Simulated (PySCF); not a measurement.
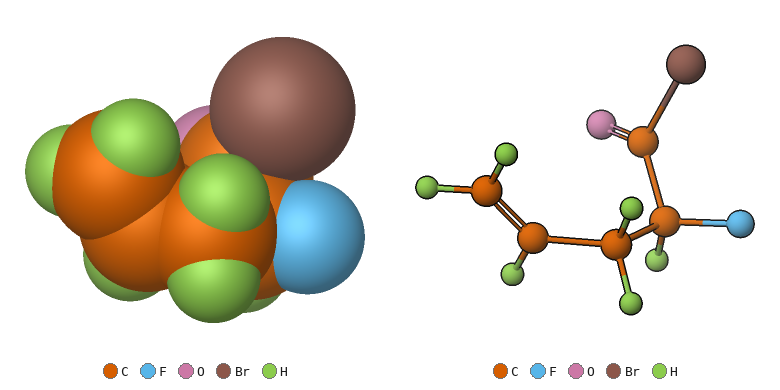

The same structure drawn twice, from different directions.

The computed structure is the end point of a GFN2-xTB optimisation. No frequency run is at hand to confirm it as a minimum.

Identify the structure.

Formula C5H6BrFO. SMILES: `C=CC[C@H](F)C(=O)Br`. It has no ring. Among its groups: alkene, C–F bond, C–Br bond. The point group is C1. Coordination: 3 C trigonal planar; 2 C tetrahedral.

The parts below concern this one geometry. Atoms keep their numbers from picture to picture.

## Quadrupole coupling

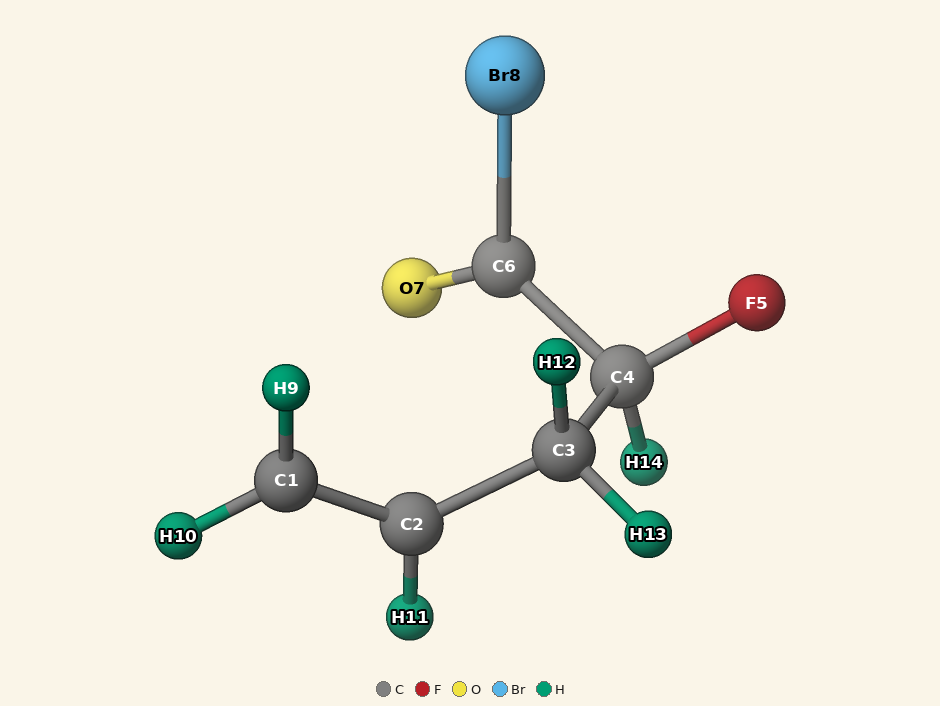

No frequency run is at hand to confirm it as a minimum. Electric field gradients from the ground-state density, B3LYP/pcJ-1 (pcSseg-1 on Br) (PySCF 2.14.0), non-relativistic apart from any core potentials.

Give the largest field-gradient component, the quadrupole coupling constant and the asymmetry for 17O at O7 (Q = −25.6 mb), 79Br at Br8 (Q = 313 mb), 2H at H9 (Q = 2.86 mb), 2H at H10 (Q = 2.86 mb).

```csv
atom,V_zz (a.u.),e²qQ/h (MHz),η
O7,−1.557,9.36,0.56
Br8,6.603,485.6,0.29
H9,0.321,0.216,0.06
H10,0.327,0.220,0.05
```

## Electronic properties

No frequency run is at hand to confirm it as a minimum. Method: B3LYP/pcJ-1 (pcSseg-1 on Br), gas phase (PySCF 2.14.0).

Question: What is the HOMO energy (Kohn–Sham orbital)?

Answer: −7.74 eV.

Question: Estimate the HOMO–LUMO gap.

Answer: 5.98 eV.

Question: Estimate the dipole moment.

Answer: 2.46 D.

## Spin–spin coupling

No frequency run is at hand to confirm it as a minimum. Properties computed with B3LYP/pcJ-1 (pcSseg-1 on Br) indirect spin-spin coupling, non-relativistic, gas phase (PySCF 2.14.0). Isotopes: 13C, 19F, 1H, 17O.

Give the spin–spin coupling constants of these pairs, with the number of bonds between them: C4/F5, C3/F5, F5/C6, F5/H14, C2/F5, F5/H13, F5/H12, F5/O7.

| pair | bonds apart | J (Hz) |
| --- | --- | --- |
| C4, F5 | 1 | −251.5 |
| C3, F5 | 2 | 21.6 |
| F5, C6 | 2 | 31.8 |
| F5, H14 | 2 | 58.2 |
| C2, F5 | 3 | 10.3 |
| F5, H13 | 3 | 4.1 |
| F5, H12 | 3 | 11.2 |
| F5, O7 | 3 | 9.4 |

Density functionals are unreliable for couplings to fluorine, so those rows may be far off.

The geometry is semi-empirical. Around Br such bond lengths and angles can be off by a tenth of an ångström or more and by several degrees, and values that hang on the shape move with them.

Time and hardware: the PySCF run behind this (14 atoms in its input) took 3.7 min (wall time) on one thread (processor not recorded).
